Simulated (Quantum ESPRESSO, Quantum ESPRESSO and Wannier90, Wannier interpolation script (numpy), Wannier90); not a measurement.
**1T TiI2 monolayer: anomalous Hall and Nernst conductivities from Wannier functions**

How large a transverse current does the Berry curvature of 1T TiI2 monolayer drive, and how does it follow the filling?

Main program and level: Quantum ESPRESSO and Wannier90; PBE, plane waves, spinors with spin–orbit coupling; Wannier interpolation.

## 1. The starting structure

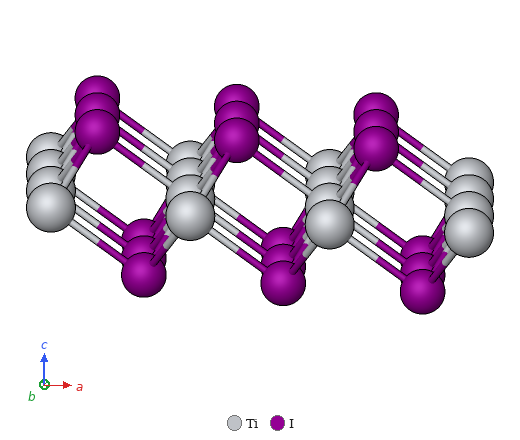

The starting structure, seen nearly edge on (titanium light grey, iodine purple). 3×3×1 cells are drawn. Some periodic images of atoms are drawn too.

The cell holds 3 atoms: 1 Ti and 2 I. Its edges and angles: a = 4.102 Å, b = 4.102 Å, c = 16.450 Å, α = 90.0°, β = 90.0°, γ = 120.0°. own sheet built from covalent radii, 13 A of vacuum; start for a relaxation. Vacuum lies along c.

 

## 2. Coarse relaxation

The built sheet is only a guess, so atoms and in-plane cell are relaxed first, cheaply: no spin–orbit coupling and a coarse mesh. The height of the cell is held.

File relax.in:

```
&control
  calculation = 'vc-relax', prefix = 'w', outdir = './tmp', pseudo_dir = './pseudo', forc_conv_thr = 2e-03, etot_conv_thr = 1e-5, nstep = 45
/
&system
  ibrav = 0, nat = 3, ntyp = 2
  ecutwfc = 76
  occupations = 'smearing', smearing = 'fd', degauss = 0.003675
  nspin = 2
  starting_magnetization(1) = 0.125
/
&electrons
  conv_thr = 1e-09, mixing_beta = 0.4, electron_maxstep = 100
/
&ions
/
&cell
  cell_dofree = '2Dxy', press_conv_thr = 2.0
/
CELL_PARAMETERS angstrom
 4.1022800000 0.0000000000 0.0000000000
 -2.0511400000 3.5526790000 0.0000000000
 0.0000000000 0.0000000000 16.4500000000
ATOMIC_SPECIES
 Ti 1.0 Ti.upf
 I 1.0 I.upf
ATOMIC_POSITIONS crystal
 Ti 0.0000000000 0.0000000000 0.5000000000
 I 0.3333333300 0.6666666700 0.6048787300
 I 0.6666666700 0.3333333300 0.3951212700
K_POINTS automatic
 5 5 1 0 0 0
```

Started as:

```
$ OMP_NUM_THREADS=1 mpirun -n 4 pw.x -nk 4 -in relax.in > relax.out
```

Output:

```text
[excerpt: banner, timings and solver notes left out]
Program PWSCF v.7.5 starts
     bravais-lattice index     =            0
     lattice parameter (alat)  =       7.7522  a.u.
     unit-cell volume          =    1617.8706 (a.u.)^3
     number of atoms/cell      =            3
     number of atomic types    =            2
     number of electrons       =        26.00
     number of Kohn-Sham states=           17
[...]
Called by *egterg:
     Called by h_psi:
                                        0.00s GPU  (    1142 calls)
     General routines
     Parallel routines
=------------------------------------------------------------------------------=
   JOB DONE.
=------------------------------------------------------------------------------=
=------------------------------------------------------------------------------=
   JOB DONE.
=------------------------------------------------------------------------------=
[key lines of the parts left out:]
!    total energy              =    -170.60994399 Ry
total magnetization       =     2.00 Bohr mag/cell
the Fermi energy is     0.7386 ev
convergence has been achieved in  16 iterations
```

Run time: 3.6 min. Hardware: 4 MPI ranks of Arm Neoverse V1, shared host; 15 min of CPU time.

Over 7 geometries the lattice constant goes from 4.102 to 4.076 Å and the thickness between the outer atoms from 3.45 to 3.38 Å; the total force ends at 0.015 eV/Å.

## 3. Relaxation

A finer mesh and a tighter force limit finish the relaxation; a new start also renews the basis for the changed cell.

File relax.in:

```
&control
  calculation = 'vc-relax', prefix = 'w', outdir = './tmp', pseudo_dir = './pseudo', forc_conv_thr = 4e-04, etot_conv_thr = 1e-5, nstep = 45
/
&system
  ibrav = 0, nat = 3, ntyp = 2
  ecutwfc = 76
  occupations = 'smearing', smearing = 'fd', degauss = 0.003675
  nspin = 2
  starting_magnetization(1) = 0.125
/
&electrons
  conv_thr = 1e-09, mixing_beta = 0.4, electron_maxstep = 100
/
&ions
/
&cell
  cell_dofree = '2Dxy', press_conv_thr = 0.5
/
CELL_PARAMETERS angstrom
 4.0757327957 0.0000000000 0.0000000000
 -2.0378663978 3.5296881401 0.0000000000
 0.0000000000 0.0000000000 16.4500000000
ATOMIC_SPECIES
 Ti 1.0 Ti.upf
 I 1.0 I.upf
ATOMIC_POSITIONS crystal
 Ti 0.0000000000 -0.0000000000 0.5000000000
 I 0.3333333333 0.6666666667 0.6028219596
 I 0.6666666667 0.3333333333 0.3971780404
K_POINTS automatic
 6 6 1 0 0 0
```

Output:

```text
[excerpt: banner, timings and solver notes left out]
[banner, memory and clock lines left out]
     bravais-lattice index     =            0
     lattice parameter (alat)  =       7.7020  a.u.
     unit-cell volume          =    1596.9986 (a.u.)^3
     number of atoms/cell      =            3
     number of atomic types    =            2
     number of electrons       =        26.00
[...]
-0.00000265   0.00000000   0.00000000           -0.39        0.00        0.00
   0.00000000  -0.00000265   0.00000000            0.00       -0.39        0.00
   0.00000000   0.00000000  -0.00000071            0.00        0.00       -0.10
     XML data file, charge density, pseudopotentials, collected wavefunctions
                                        0.00s GPU  (     517 calls)
                                        0.00s GPU  (     517 calls)
[key lines of the parts left out:]
!    total energy              =    -170.60998348 Ry
total magnetization       =     2.00 Bohr mag/cell
the Fermi energy is     0.7357 ev
convergence has been achieved in  13 iterations
```

The job ended after 91 s (4 MPI ranks; 6 min of CPU time).

Over 1 geometries the lattice constant goes from 4.076 to 4.076 Å and the thickness between the outer atoms from 3.38 to 3.38 Å; the total force ends at 0.0048 eV/Å.

## 4. The state with spin–orbit coupling

Anomalous and spin Hall currents need spin–orbit coupling here, so the states are spinors from the start. The run fixes the density and the energy scale for the windows of the Wannier step. With the coupling on, the direction of the moments lowers the symmetry and decides which components may be finite.

Starting order: parallel moments, majority spin along (0.00, 0.00, 1.00).

File scf.in:

```
&control
  calculation = 'scf', prefix = 'w', outdir = './tmp', pseudo_dir = './pseudo'
/
&system
  ibrav = 0, nat = 3, ntyp = 2
  ecutwfc = 71
  occupations = 'smearing', smearing = 'fd', degauss = 0.003675
  nbnd = 39
  noncolin = .true., lspinorb = .true.
  starting_magnetization(1) = 0.125, angle1(1) = 0.0000, angle2(1) = 0.0000
/
&electrons
  conv_thr = 1e-09, mixing_beta = 0.4, mixing_mode = 'plain', electron_maxstep = 100
/
CELL_PARAMETERS angstrom
 4.07573280 0.00000000 0.00000000
 -2.03786640 3.52968814 0.00000000
 0.00000000 0.00000000 16.45000000
ATOMIC_SPECIES
 Ti 1.0 Ti.upf
 I 1.0 I.upf
ATOMIC_POSITIONS crystal
 Ti 0.00000000 0.00000000 0.50000000
 I 0.33333333 0.66666667 0.60282196
 I 0.66666667 0.33333333 0.39717804
K_POINTS automatic
 6 6 1 0 0 0
```

Started as:

```
$ OMP_NUM_THREADS=1 mpirun -n 4 pw.x -nk 4 -in scf.in > scf.out
```

Output:

```text
[excerpt: banner, timings and solver notes left out]
[banner, memory and clock lines left out]
     bravais-lattice index     =            0
     lattice parameter (alat)  =       7.7020  a.u.
     unit-cell volume          =    1596.9986 (a.u.)^3
     number of atoms/cell      =            3
     number of atomic types    =            2
     number of electrons       =        26.00
     number of Kohn-Sham states=           39
     kinetic-energy cutoff     =      71.0000  Ry
     charge density cutoff     =     284.0000  Ry
     scf convergence threshold =      1.0E-09
     mixing beta               =       0.4000
     number of iterations used =            8  plain     mixing
     Exchange-correlation= PBE
                           (   1   4   3   4   0   0   0)
     Noncollinear calculation with spin-orbit
     celldm(1)=   7.702019  celldm(2)=   0.000000  celldm(3)=   0.000000
     celldm(4)=   0.000000  celldm(5)=   0.000000  celldm(6)=   0.000000
     crystal axes: (cart. coord. in units of alat)
               a(1) = (   1.000000   0.000000   0.000000 )
               a(2) = (  -0.500000   0.866025   0.000000 )
               a(3) = (   0.000000   0.000000   4.036084 )
     reciprocal axes: (cart. coord. in units 2 pi/alat)
               b(1) = (  1.000000  0.577350 -0.000000 )
               b(2) = (  0.000000  1.154701  0.000000 )
               b(3) = (  0.000000 -0.000000  0.247765 )
     PseudoPot. # 1 for Ti read from file:
     ./pseudo/Ti.upf
     Pseudo is Norm-conserving + core correction, Zval = 12.0
     Generated using ONCVPSP code by D. R. Hamann
     PseudoPot. # 2 for I  read from file:
     ./pseudo/I.upf
     Pseudo is Norm-conserving + core correction, Zval =  7.0
     Generated using ONCVPSP code by D. R. Hamann
     atomic species   valence    mass     pseudopotential
     Ti               12.00     1.00000     Ti( 1.00)
     I                 7.00     1.00000     I ( 1.00)
     12 Sym. Ops., with inversion, found
   Cartesian axes
     site n.     atom                  positions (alat units)
         1        Ti     tau(   1) = (   0.0000000   0.0000000   2.0180420  )
         2        I      tau(   2) = (  -0.0000000   0.5773503   2.4330401  )
         3        I      tau(   3) = (   0.5000000   0.2886751   1.6030439  )
     number of k points=     7  Fermi-Dirac smearing, width (Ry)=  0.0037
                       cart. coord. in units 2pi/alat
        k(    1) = (   0.0000000   0.0000000   0.0000000), wk =   0.0277778
[... cut ...]
     0.0999   0.4443   0.6516   1.7458   1.7729   2.0650   2.2316   2.2757
     2.4469   2.7296   3.7333   3.9412   4.4608   4.5702   4.6815
          k = 0.0000 0.3849 0.0000 ( 16110 PWs)   bands (ev):
   -57.2063 -55.6163 -33.7939 -33.6007 -33.3099 -32.0512 -31.9217 -31.6804
   -13.2517 -13.2345 -13.0084 -13.0058  -4.8418  -4.6352  -4.4608  -4.3613
    -3.5991  -3.5220  -2.9256  -2.8726  -2.6788  -2.6269  -2.2666  -2.2164
    -0.1378   0.7240   0.8919   1.3859   2.0742   2.1049   2.5359   2.5717
     2.8186   2.9416   3.7445   4.1510   4.3927   4.8339   5.1793
          k = 0.0000-0.5774 0.0000 ( 16152 PWs)   bands (ev):
   -57.2061 -55.6161 -33.7965 -33.5999 -33.3127 -32.0541 -31.9206 -31.6836
   -13.0071 -13.0046 -12.9800 -12.9790  -5.3406  -5.1010  -4.7279  -4.6055
    -3.2949  -3.2451  -3.2241  -3.1852  -2.7210  -2.6313  -2.5576  -2.5083
    -0.2380   0.8116   0.9341   1.2261   2.1537   2.4351   2.5774   2.7150
     3.1441   3.2650   3.4340   3.9238   3.9245   4.2318   5.2170
          k = 0.1667 0.2887 0.0000 ( 16122 PWs)   bands (ev):
   -57.2065 -55.6164 -33.7926 -33.6011 -33.3084 -32.0497 -31.9222 -31.6788
   -13.3483 -13.3260 -13.0404 -13.0385  -4.6297  -4.4632  -4.1892  -4.1480
    -3.5188  -3.4592  -3.0348  -2.9319  -2.7006  -2.6423  -2.2410  -2.2078
     0.2723   0.4231   0.8839   1.7816   1.9509   2.0093   2.0667   2.4516
     2.7345   2.7590   4.5645   4.7042   4.7948   4.8301   4.9979
          k = 0.1667 0.4811 0.0000 ( 16130 PWs)   bands (ev):
   -57.2061 -55.6161 -33.7964 -33.5999 -33.3128 -32.0540 -31.9206 -31.6836
   -13.0473 -13.0420 -12.9459 -12.9423  -5.0481  -4.8236  -4.6090  -4.4842
    -3.6141  -3.5179  -3.2838  -3.2041  -3.0371  -3.0036  -2.6763  -2.6448
     0.1954   0.7121   0.8830   1.7402   1.8679   2.3532   2.4074   2.5262
     2.9536   3.1289   4.0302   4.4972   4.7866   5.1580   5.4527
          k = 0.3333 0.5774 0.0000 ( 16062 PWs)   bands (ev):
   -57.2060 -55.6159 -33.7976 -33.5995 -33.3142 -32.0554 -31.9201 -31.6853
   -12.9288 -12.9271 -12.9262 -12.9245  -4.8005  -4.6566  -4.5953  -4.5179
    -4.1400  -3.9880  -3.6427  -3.5270  -3.0281  -2.9447  -2.9217  -2.8441
     0.5538   0.6812   0.7420   2.0459   2.0801   2.2134   2.4903   2.5364
     2.7884   2.8170   4.2771   4.8667   5.2926   5.3014   5.7444
     the Fermi energy is     0.7496 ev
!    total energy              =    -170.63009409 Ry
     estimated scf accuracy    <          9.5E-10 Ry
     smearing contrib. (-TS)   =      -0.00245247 Ry
     internal energy E=F+TS    =    -170.62764162 Ry
     The total energy is F=E-TS. E is the sum of the following terms:
     one-electron contribution =    -499.83537244 Ry
     hartree contribution      =     251.36737533 Ry
     xc contribution           =     -33.51805635 Ry
     ewald contribution        =     111.35841184 Ry
     total magnetization       =     0.00     0.00     2.00 Bohr mag/cell
     absolute magnetization    =     2.12 Bohr mag/cell
     convergence has been achieved in  13 iterations
     XML data file, charge density, pseudopotentials, collected wavefunctions
                                        0.00s GPU  (     152 calls)
                                        0.00s GPU  (     152 calls)
```

Run time: 94 s. Hardware: 4 MPI ranks.

Read from the output:

```yaml
fermi_energy: 0.7496 eV
magnetization: 0, 0, 2 μB
absolute_magnetization: 2.12 μB
```

Spin moment in the sphere by atom:

| atom | x (μB) | y (μB) | z (μB) | size |
| --- | --- | --- | --- | --- |
| Ti1 | 0.00 | 0.00 | 1.61 | 1.61 |
| I2 | 0.00 | 0.00 | -0.01 | 0.01 |
| I3 | 0.00 | 0.00 | -0.01 | 0.01 |

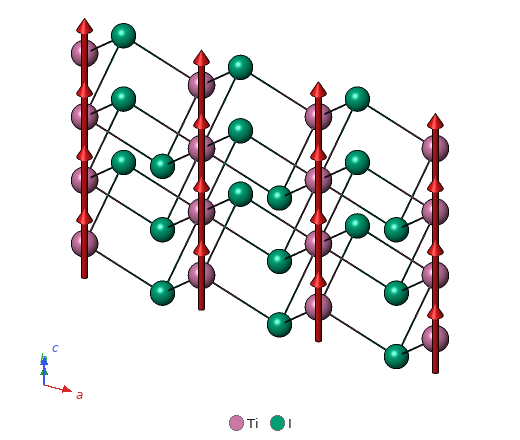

Spin moment in the sphere as arrows, the longest 1.61 μB. 3×3×1 cells are drawn. Some periodic images of atoms are drawn too.

The run ends ferromagnetic, in the typed pattern.

## 5. Reference path

A path that lies mostly off the mesh serves as the test of the interpolation.

File bands.in:

```
&control
  calculation = 'bands', prefix = 'w', outdir = './tmp', pseudo_dir = './pseudo', verbosity = 'low'
/
&system
  ibrav = 0, nat = 3, ntyp = 2
  ecutwfc = 71
  occupations = 'smearing', smearing = 'fd', degauss = 0.003675
  nbnd = 39
  noncolin = .true., lspinorb = .true.
  starting_magnetization(1) = 0.125, angle1(1) = 0.0000, angle2(1) = 0.0000
/
&electrons
  conv_thr = 1e-09, mixing_beta = 0.4, mixing_mode = 'plain', electron_maxstep = 100, diago_full_acc = .true.
/
CELL_PARAMETERS angstrom
 4.07573280 0.00000000 0.00000000
 -2.03786640 3.52968814 0.00000000
 0.00000000 0.00000000 16.45000000
ATOMIC_SPECIES
 Ti 1.0 Ti.upf
 I 1.0 I.upf
ATOMIC_POSITIONS crystal
 Ti 0.00000000 0.00000000 0.50000000
 I 0.33333333 0.66666667 0.60282196
 I 0.66666667 0.33333333 0.39717804
K_POINTS crystal_b
4
 0.00000000 0.00000000 0.00000000 10
 0.50000000 -0.00000000 0.00000000 10
 0.33333333 0.33333333 0.00000000 10
 0.00000000 0.00000000 0.00000000 10
```

Started as:

```
$ OMP_NUM_THREADS=1 mpirun -n 4 pw.x -nk 4 -in bands.in > bands.out
```

Output:

```text
[excerpt: banner, timings and solver notes left out]
[banner, memory and clock lines left out]
     bravais-lattice index     =            0
     lattice parameter (alat)  =       7.7020  a.u.
     unit-cell volume          =    1596.9986 (a.u.)^3
     number of atoms/cell      =            3
     number of atomic types    =            2
     number of electrons       =        26.00
     number of Kohn-Sham states=           39
     kinetic-energy cutoff     =      71.0000  Ry
     charge density cutoff     =     284.0000  Ry
     Exchange-correlation= PBE
[...]
2.6583   2.8532   3.1370   3.3761   3.8935   4.2452   4.2522
          k = 0.0000 0.0000 0.0000 ( 16133 PWs)   bands (ev):
   -57.2065 -55.6165 -33.7856 -33.6026 -33.3007 -32.0419 -31.9243 -31.6701
   -13.7507 -13.7100 -13.2216 -13.2184  -4.9477  -4.7329  -3.0281  -2.9070
    -2.9040  -2.8835  -2.5497  -2.3285  -1.7532  -1.7505  -1.2615  -1.2496
     0.1663   0.1686   0.3720   1.9091   1.9388   1.9447   2.0328   2.2590
     2.7068   2.9197   3.0284   3.2737   3.6847   4.0626   4.2143
     XML data file, pseudopotentials, collected wavefunctions
                                        0.00s GPU  (     691 calls)
                                        0.00s GPU  (     691 calls)
```

Elapsed: 4.2 min, on 4 MPI ranks.

## 6. States on the Wannier mesh

This interface needs every point of a uniform mesh, without symmetry, and many empty states for the outer window.

File nscf.in:

```
&control
  calculation = 'nscf', prefix = 'w', outdir = './tmp', pseudo_dir = './pseudo', verbosity = 'low'
/
&system
  ibrav = 0, nat = 3, ntyp = 2
  ecutwfc = 71
  occupations = 'smearing', smearing = 'fd', degauss = 0.003675
  nbnd = 102
  noncolin = .true., lspinorb = .true.
  starting_magnetization(1) = 0.125, angle1(1) = 0.0000, angle2(1) = 0.0000
  nosym = .true., noinv = .true.
/
&electrons
  conv_thr = 1e-09, mixing_beta = 0.4, mixing_mode = 'plain', electron_maxstep = 100, diago_full_acc = .true.
/
CELL_PARAMETERS angstrom
 4.07573280 0.00000000 0.00000000
 -2.03786640 3.52968814 0.00000000
 0.00000000 0.00000000 16.45000000
ATOMIC_SPECIES
 Ti 1.0 Ti.upf
 I 1.0 I.upf
ATOMIC_POSITIONS crystal
 Ti 0.00000000 0.00000000 0.50000000
 I 0.33333333 0.66666667 0.60282196
 I 0.66666667 0.33333333 0.39717804
K_POINTS crystal
16
 0.0000000000 0.0000000000 0.0000000000 0.06250000
 0.0000000000 0.2500000000 0.0000000000 0.06250000
 0.0000000000 0.5000000000 0.0000000000 0.06250000
 ... (the rest of the uniform mesh)
```

Started as:

```
$ OMP_NUM_THREADS=1 mpirun -n 4 pw.x -nk 4 -in nscf.in > nscf.out
```

Output:

```text
[excerpt: banner, timings and solver notes left out]
[banner, memory and clock lines left out]
     bravais-lattice index     =            0
     lattice parameter (alat)  =       7.7020  a.u.
     unit-cell volume          =    1596.9986 (a.u.)^3
     number of atoms/cell      =            3
     number of atomic types    =            2
     number of electrons       =        26.00
     number of Kohn-Sham states=          102
     kinetic-energy cutoff     =      71.0000  Ry
     charge density cutoff     =     284.0000  Ry
[...]
10.4089  10.5016  10.6272  10.6904  10.8430  10.9554  11.0979  11.2666
    12.6925  12.7323  12.8582  13.0375  13.0967  13.1380  13.2005  13.3406
    13.6248  13.6796  13.8038  13.9017  14.2234  14.2955  14.4251  14.4340
    14.7696  14.7812  14.9085  14.9192  15.2392  15.3628  15.5041  15.7697
    16.0810  16.2669  16.4066  16.5100  17.7933  17.8745
     the Fermi energy is     0.7436 ev
     (compare with:     0.7496 eV, computed in scf)
     XML data file, pseudopotentials, collected wavefunctions
                                        0.00s GPU  (     313 calls)
                                        0.00s GPU  (     313 calls)
```

Run time: 7.9 min. Hardware: 4 MPI ranks; 32 min of CPU time.

## 7. The interface to Wannier90

Overlaps between neighbouring points give spreads and the position operator; the spin matrices serve the spin current.

File pw2wan.in:

```
&inputpp
  outdir = './tmp', prefix = 'w', seedname = 'w'
  write_mmn = .true., write_amn = .true., write_spn = .true., spn_formatted = .true.
/
```

Started as:

```
$ OMP_NUM_THREADS=1 mpirun -n 4 pw2wannier90.x -in pw2wan.in > pw2wannier90.out
```

Output:

```text
[excerpt: banner, timings and solver notes left out]
[banner, memory and clock lines left out]
     Reading nscf_save data
     ./tmp/w.save/
     IMPORTANT: XC functional enforced from input :
     Exchange-correlation= PBE
                           (   1   4   3   4   0   0   0)
     Any further DFT definition will be discarded
     Please, verify this is what you really want
     Reading collected, re-writing distributed wavefunctions
      Spin CASE ( non-collinear )
  Wannier mode is: standalone
  -----------------
  *** Reading nnkp
  -----------------
[...]
0.000000    0.000000    2.018042  2  1  1    1.000000
[... cut ...]
  *** Compute  A projections
  Number of local k points =       16
  AMN calculated
  ---------------
  *** Compute  M
  ---------------
  Number of local k points =       16
  MMN calculated
  ------------------
  *** Compute  Spin
  ------------------
  Number of local k points =       16
  SPIN calculated
  *** Orbital terms are not computed
  *** SHC terms are not computed
  ----------------
  *** Write bands
  ----------------
  *** Plot info is not printed
  *** Parity info is not printed
  ------------
  *** Stop pp
  ------------
     Internal routines:
     Internal routines:
```

Elapsed: 53 s, on 4 MPI ranks.

(Part 1 of 3 ends here.)

[Logs and program files are shortened in this print: banners, set-up blocks, solver, clock and traceback lines can be left out without a mark of their own.]

[Logs are printed without paths, hosts, clocks, repeated set-up lines and the standing remarks that a program may print on its own settings, such as how far it seeks lower states.]

[Hosts, paths, dates, database ids (printed as entryN), source tags and the programs' standing remarks are cut or masked in the printed files.]

[Where a cell is said to come from a database of computed structures, the database is the Materials Project.]

[Lattice constants of own cells that a recipe calls measured were typed without a cited source.]
